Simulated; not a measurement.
# Simulated STM of Pt(100)-(2x1)-Au surface alloy, part 2 of 3

Wanted: filled- and empty-state images of Pt(100)-(2x1)-Au surface alloy.

Plane-wave DFT, PBE-D3(BJ), built-in PAW (the session's first sound run).

So far, work function, upper face (eV): step 2 (relaxation) 5.45.

## (3) Band densities for the images

This step: plane-wave DFT, PBE-D3(BJ), built-in PAW; Tersoff-Hamann images.

In the Tersoff-Hamann model the current follows the density of the states between the Fermi level and the bias, at the tip's place. That density is a faint tail, so the mesh is dense, empty bands are added and converged tightly, and narrow windows give the spectrum.

File input.yaml:

```yaml
crystal:
  lattice:
    - [5.5437171645, 0.0, 0.0]
    - [0.0, 2.7718585823, 0.0]
    - [0.0, 0.0, 23.18]
  atoms:
    - { symbol: Pt, position: [0.25, 0.5, 0.3666954271] }
    - { symbol: Pt, position: [0.75, 0.5, 0.3666954271] }
    - { symbol: Pt, position: [0.0, 0.0, 0.4512510785] }
    - { symbol: Pt, position: [0.5, 0.0, 0.4512510785] }
    - { symbol: Pt, position: [0.2535300533, 0.5, 0.5364123802] }
    - { symbol: Pt, position: [0.7464699467, 0.5, 0.5364123802] }
    - { symbol: Pt, position: [0.0, 0.0, 0.6189528233] }
    - { symbol: Au, position: [0.5, 0.0, 0.6300390172] }
kpoints:
  mp_grid: { grid: [12, 22, 1] }
hamiltonian:
  xc: pbe
  dispersion: d3bj
scf:
  occupations: { method: fermi_dirac, width: 0.05 }
  convergence: { dr2_threshold: 1.0e-09 }
  n_extra_bands: 18
efield:
  axis: 3
  dipole_correction: true
  ramp_position: 0.97
  ramp_width: 0.06
output:
  band_densities:
    - { e_range: [-0.2, 0] }
    - { e_range: [-0.7, 0] }
    - { e_range: [-1.5, 0] }
    - { e_range: [0, 0.2] }
    - { e_range: [0, 0.7] }
    - { e_range: [0, 1.5] }
    - { e_range: [-2.0, -1.8] }
    - { e_range: [-1.8, -1.6] }
    - { e_range: [-1.6, -1.4] }
    - { e_range: [-1.4, -1.2] }
    - { e_range: [-1.2, -1.0] }
    - { e_range: [-1.0, -0.8] }
    - { e_range: [-0.8, -0.6] }
    - { e_range: [-0.6, -0.4] }
    - { e_range: [-0.4, -0.2] }
    - { e_range: [0.2, 0.4] }
    - { e_range: [0.4, 0.6] }
    - { e_range: [0.6, 0.8] }
    - { e_range: [0.8, 1.0] }
    - { e_range: [1.0, 1.2] }
    - { e_range: [1.2, 1.4] }
    - { e_range: [1.4, 1.6] }
    - { e_range: [1.6, 1.8] }
    - { e_range: [1.8, 2.0] }
  band_residual_tolerance: 0.0001
  dos: { projected: true, e_range: [-5, 4] }
  write_potential: true
  write_density: true
  volumetric_format: npy
```

Run with:

```bash
$ dft run input.yaml --threads 4 --pin off --max-ram 6144MiB --backend cpu --events-out ev --progress --plain --runs-dir out
```

Numbers of over 12 decimals in the logs are rounded to 6 here.

What it wrote:

```text
[...]
Crystal: 8 atoms, lattice volume = 356.193 Å³
Basis set: ecut = 420 eV, 6983 PW (Γ)
Bands: 91, of which v1, the nominal top of the filled ones, is band 73 counted from 1 (72 counted from 0)
Symmetry: 4 space group operations
[...]
k-points: 84 of 264
[...]
SCF iter   1: F=—  HF=-100811.672008 eV  |F-HF|=—  |Δ(HF+E_count)|=         —  Δρ=8.35e-3  dr2=1.28e0  ethr=1.77e-3  p=0.016 e·Å  D=8.16e-3 V/Å  ΔV_dip=-0.19 eV  dr2_dipole=1.06e-2  V_vac-E_F(+/−)=5.02/5.21 eV  ⟨swp⟩=8.0  Hψ=33217  notcnv=0  defer=348
[...]
SCF iter  15: F=-100811.611066 eV  HF=-100811.611066 eV  |F-HF|=3.64e-10  |Δ(HF+E_count)|=  5.82e-11  Δρ=1.71e-7  dr2=2.32e-10  ethr=1.00e-12  p=0.016 e·Å  D=7.91e-3 V/Å  ΔV_dip=-0.18 eV  dr2_dipole=9.43e-12  V_vac-E_F(+/−)=5.48/5.66 eV  ⟨swp⟩=18.8  Hψ=32232  notcnv=0
SCF 1 converged in 15 iterations: F = -100811.611066 eV  dr2 = 2.32e-10
[...]
SCF converged after 15 iterations
Free energy (F): -100811.611066 eV
[...]
Internal energy: -100811.479677 eV  (E = F + TS)
E sigma→0 (E₀):  -100811.545372 eV
Entropy (-TS):   -0.131389 eV (-16.424 meV/atom)
Fermi energy:    4.207486 eV
Dipole field:    D = 0.007910 V/Å  (p = 0.015571 e·Å, saw-weighted, corrected)
Work function:   Φ+ = 5.4751 eV   Φ− = 5.6585 eV
[...]
--- Band table (eV; the first three rows and the last of 84) ---
  k-point 0: bands = [... 69 lower, 3.9122, 3.9851, 4.2227, 4.3183, 4.3261, 4.3643, 4.4703, 5.0690, ... 14 higher]
  k-point 1: bands = [... 69 lower, 3.8345, 3.8622, 4.1137, 4.2340, 4.2776, 4.4061, 4.5494, 5.3282, ... 14 higher]
  k-point 2: bands = [... 69 lower, 3.7295, 3.7732, 3.9204, 4.0565, 4.1881, 4.4575, 4.9590, 5.8289, ... 14 higher]
  k-point 83: bands = [... 69 lower, 4.2272, 4.3414, 4.4011, 6.5015, 6.8829, 6.8936, 6.9018, 7.7852, ... 14 higher]
--- Band densities, each state counted as filled ---
  window                                       electrons  max residual (eV)  cut levels
  e_range: [-0.2, 0]                            2.992424             4.2e-6           0
  e_range: [-0.7, 0]                            9.015152             4.2e-6           0
  e_range: [-1.5, 0]                           19.742424             4.2e-6           0
  e_range: [0, 0.2]                             2.719697             2.8e-5           0
  e_range: [0, 0.7]                             5.250000             3.8e-5           0
  e_range: [0, 1.5]                             7.181818             4.1e-5           0
  e_range: [-2, -1.8]                           2.537879             2.9e-6           0
  e_range: [-1.8, -1.6]                         2.477273             2.8e-6           0
  e_range: [-1.6, -1.4]                         2.553030             3.0e-6           0
  e_range: [-1.4, -1.2]                         2.560606             2.7e-6           0
  e_range: [-1.2, -1]                           2.606061             2.8e-6           0
  e_range: [-1, -0.8]                           2.833333             3.0e-6           0
  e_range: [-0.8, -0.6]                         2.803030             3.0e-6           0
  e_range: [-0.6, -0.4]                         2.348485             3.0e-6           0
  e_range: [-0.4, -0.2]                         2.219697             3.1e-6           0
  e_range: [0.2, 0.4]                           1.363636             3.5e-5           0
  e_range: [0.4, 0.6]                           0.689394             3.5e-5           0
  e_range: [0.6, 0.8]                           0.613636             3.8e-5           0
  e_range: [0.8, 1]                             0.537879             3.5e-5           0
  e_range: [1, 1.2]                             0.515152             4.1e-5           0
  e_range: [1.2, 1.4]                           0.590909             3.7e-5           0
  e_range: [1.4, 1.6]                           0.439394             4.3e-5           0
  e_range: [1.6, 1.8]                           0.492424             4.7e-5           0
  e_range: [1.8, 2]                             0.545455             4.6e-5           0
```

It took 2.1 min on 4 threads of Arm Neoverse V1, shared host; peak memory 2.8 GiB; 8.5 min of CPU time.

Numbers from this step:

| Property | Result |
| --- | --- |
| energy at zero smearing | -100811.5454 eV |
| work function, upper face | 5.475 eV |
| work function, lower face | 5.658 eV |
| dipole along the normal | 0.01557 e·Å |
| decay constant at -0.2 V | 1.254 Å⁻¹ |
| decay constant at -0.7 V | 1.288 Å⁻¹ |
| decay constant at -1.5 V | 1.328 Å⁻¹ |
| decay constant at +0.2 V | 1.238 Å⁻¹ |
| decay constant at +0.7 V | 1.196 Å⁻¹ |
| decay constant at +1.5 V | 1.149 Å⁻¹ |
| step between the vacuum levels | -0.1834 eV |

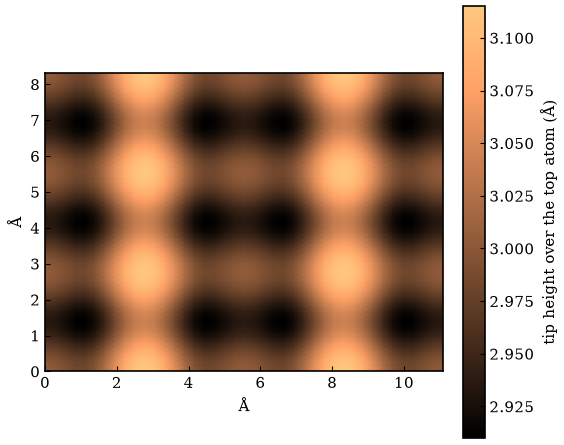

Tip height over the top atom over a1 and a2. Constant current at the density 1.530e-04 e/Å^3, sample bias +0.7 V. The cell is repeated, with its origin at the lower left corner.

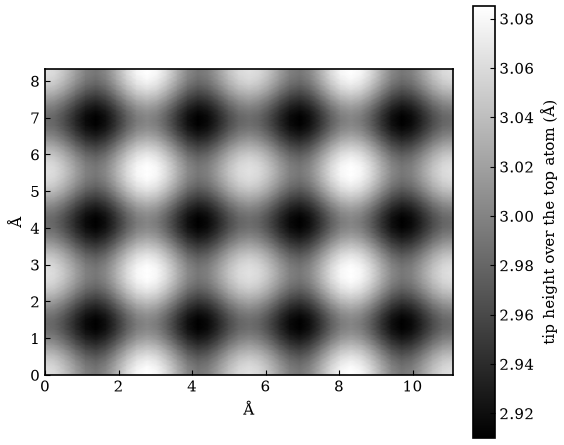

Tip height over the top atom over a1 and a2. Constant current at the density 1.467e-04 e/Å^3, sample bias -0.7 V. The cell is repeated, with its origin at the lower left corner.

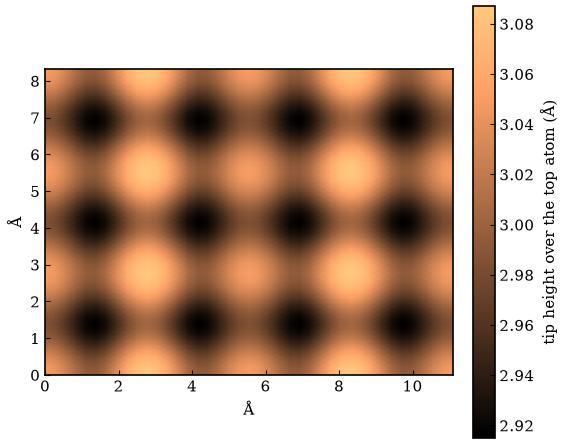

Tip height over the top atom over a1 and a2. Constant current at the density 2.721e-04 e/Å^3, sample bias -1.5 V. The cell is repeated, with its origin at the lower left corner.

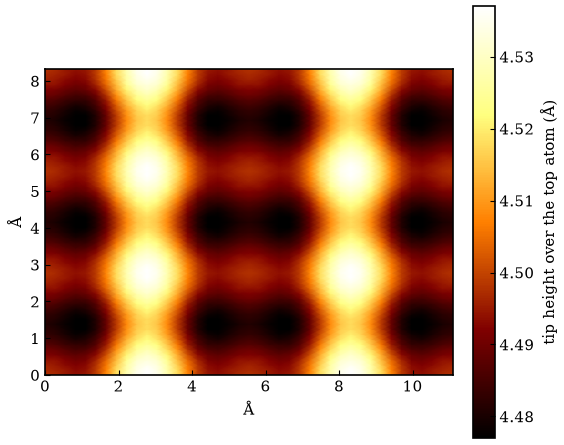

Tip height over the top atom over a1 and a2. Constant current at the density 5.133e-06 e/Å^3, sample bias -1.5 V. The cell is repeated, with its origin at the lower left corner.

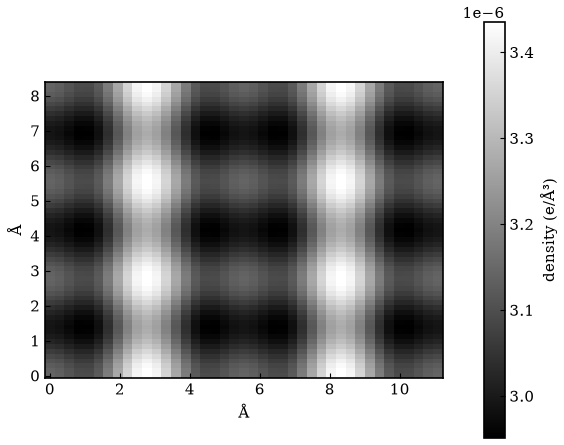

Density over a1 and a2. Constant height 4.5 Å over the top atom, sample bias -0.7 V. The cell is repeated, with its origin at the lower left corner.

The local density of states 4 A over the top atom by energy, zero at the Fermi level; values in e/(Å³ eV):

| energy (eV) | mean over the cell | over Au (atom 8) | over Pt (atom 7) |
| --- | --- | --- | --- |
| -1.90 | 5.3e-6 | 9.3e-6 | 2.8e-6 |
| -1.70 | 5.6e-6 | 9.4e-6 | 2.8e-6 |
| -1.50 | 8.2e-6 | 1.3e-5 | 4.4e-6 |
| -1.30 | 8.9e-6 | 1.2e-5 | 7.1e-6 |
| -1.10 | 8.9e-6 | 1.1e-5 | 7.8e-6 |
| -0.90 | 1.2e-5 | 1.2e-5 | 1.5e-5 |
| -0.70 | 1.4e-5 | 1.1e-5 | 1.9e-5 |
| -0.50 | 1.4e-5 | 1.6e-5 | 1.4e-5 |
| -0.30 | 1.2e-5 | 1.6e-5 | 1.1e-5 |
| -0.10 | 2.2e-5 | 2.7e-5 | 2.1e-5 |
| 0.10 | 1.5e-5 | 1.7e-5 | 1.6e-5 |
| 0.30 | 2.3e-5 | 2.7e-5 | 2.3e-5 |
| 0.50 | 1.6e-5 | 2.0e-5 | 1.3e-5 |
| 0.70 | 2.4e-5 | 2.8e-5 | 2.1e-5 |
| 0.90 | 3.6e-5 | 4.5e-5 | 3.2e-5 |
| 1.10 | 2.7e-5 | 3.5e-5 | 2.2e-5 |
| 1.30 | 4.5e-5 | 5.3e-5 | 4.1e-5 |
| 1.50 | 4.3e-5 | 5.2e-5 | 3.8e-5 |
| 1.70 | 4.8e-5 | 6.0e-5 | 4.1e-5 |
| 1.90 | 4.8e-5 | 6.5e-5 | 3.7e-5 |

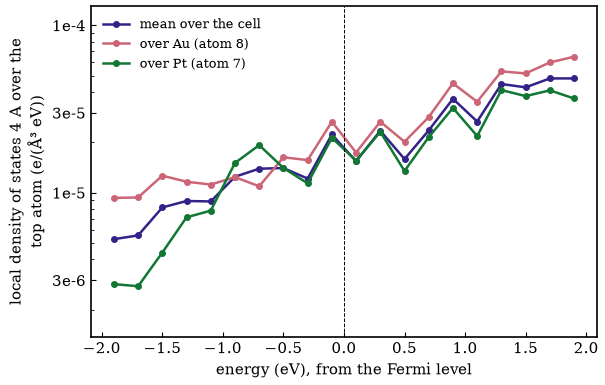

Local density of states 4 A over the top atom, plotted against energy.

States from -1.5 to 0 eV. Planar mean of the window's density against height over the top atom:

| height over the top atom (Å) | planar mean of the window's density (e/Å³) |
| --- | --- |
| 1.50 | 0.0124 |
| 1.75 | 0.00667 |
| 2.00 | 0.00355 |
| 2.25 | 0.00188 |
| 2.50 | 9.9e-4 |
| 2.75 | 5.2e-4 |
| 3.00 | 2.7e-4 |
| 3.25 | 1.4e-4 |
| 3.50 | 7.3e-5 |
| 3.75 | 3.8e-5 |
| 4.00 | 1.9e-5 |
| 4.25 | 1.0e-5 |
| 4.50 | 5.1e-6 |
| 4.75 | 2.6e-6 |
| 5.00 | 1.3e-6 |
| 5.25 | 6.9e-7 |
| 5.50 | 3.5e-7 |
| 5.75 | 1.8e-7 |
| 6.00 | 9.3e-8 |
| 6.25 | 4.8e-8 |
| 6.50 | 2.5e-8 |
| 6.75 | 1.3e-8 |
| 7.00 | 6.7e-9 |

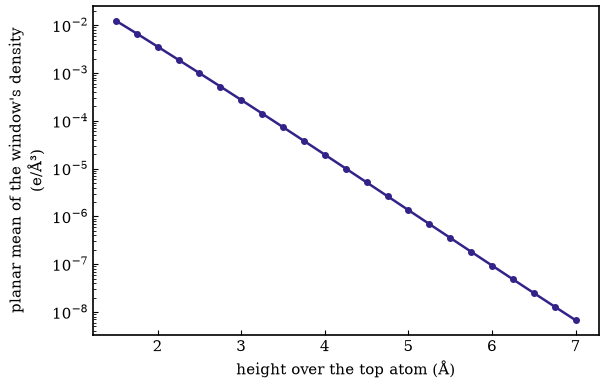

Planar mean of the window's density against height over the top atom.

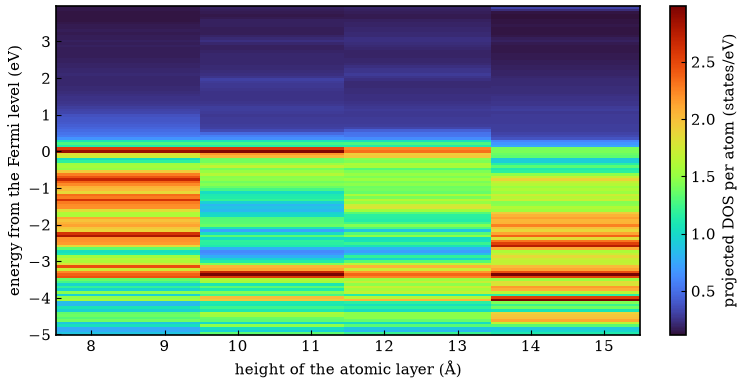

Projected DOS per atom over height of the atomic layer and energy from the Fermi level. Layers: Pt2 Pt2 Pt2 PtAu from below.

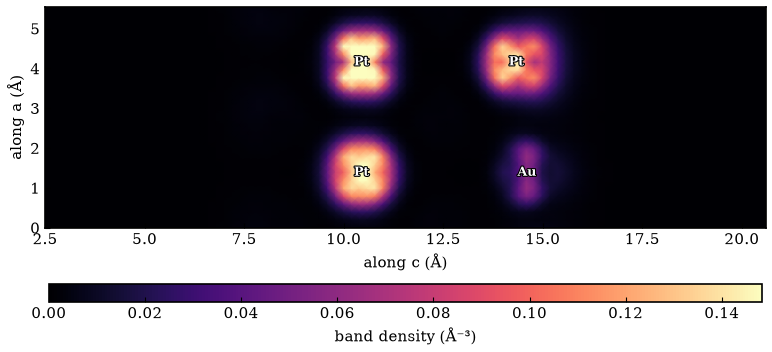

Band density in the ca plane at fractional y = 0.000, with atoms of Pt and Au within 0.2 Å of it. The map starts off the cell's origin, so that atoms lie inside it. The far vacuum is left out of the map.

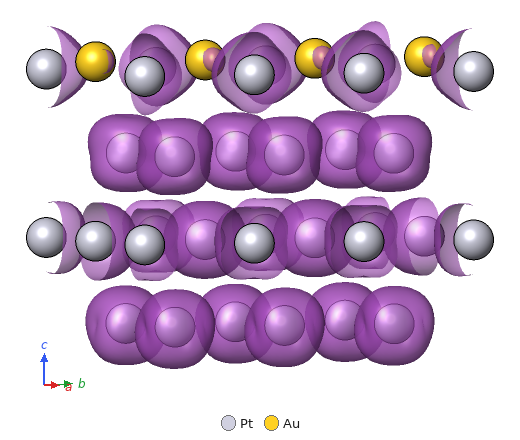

Surface of band density = 0.037 Å⁻³, which holds about 70 % of the integral of its size. 1×3×1 cells are drawn.

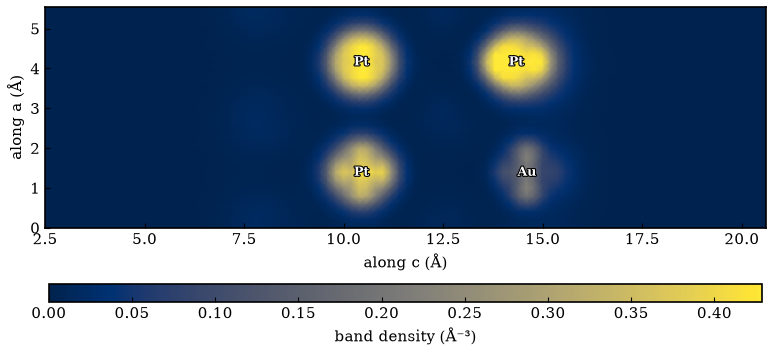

Band density in the ca plane at fractional y = 0.000, with atoms of Pt and Au within 0.2 Å of it. The map starts off the cell's origin, so that atoms lie inside it. The far vacuum is left out of the map.

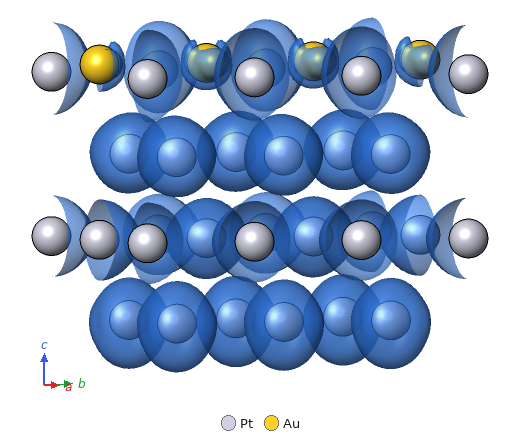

Surface of band density = 0.099 Å⁻³, which holds about 70 % of the integral of its size. 1×3×1 cells are drawn.

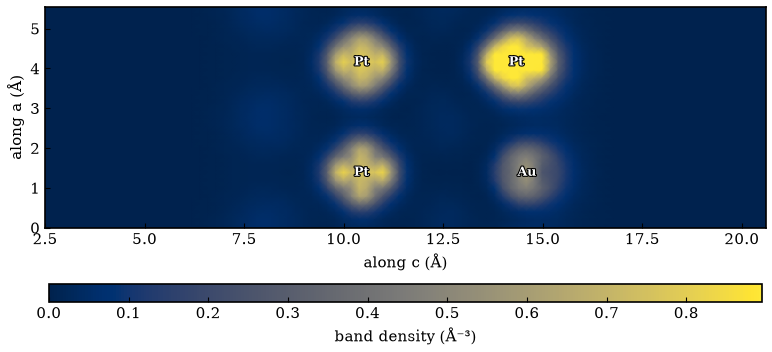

Band density in the ca plane at fractional y = 0.000, with atoms of Pt and Au within 0.2 Å of it. The map starts off the cell's origin, so that atoms lie inside it. The far vacuum is left out of the map.

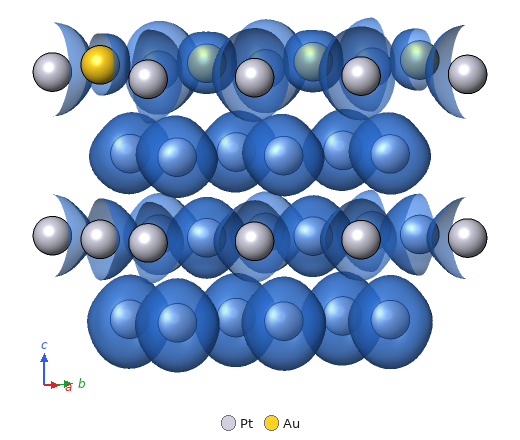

Surface of band density = 0.2 Å⁻³, which holds about 70 % of the integral of its size. 1×3×1 cells are drawn.

By hand: a state at energy E under a flat barrier decays with κ = 0.512 √(barrier in eV) Å⁻¹. For the window at +0.2 V the mean barrier is 5.48 − (+0.10) = 5.38 eV, so κ = 1.19 Å⁻¹ for states at the zone centre; the fit gives 1.24 Å⁻¹. It is larger, as for states with momentum along the surface, which decay faster.

Over the biases and setpoints the corrugation runs from 0.057 to 0.26 Å.

(Part 2 of 3 ends here.)

[Logs are printed without paths, hosts, clocks, repeated set-up lines and the standing remarks that a program may print on its own settings, such as how far it seeks lower states.]

[Hosts, paths, dates, database ids (printed as entryN), source tags and the programs' standing remarks are cut or masked in the printed files.]
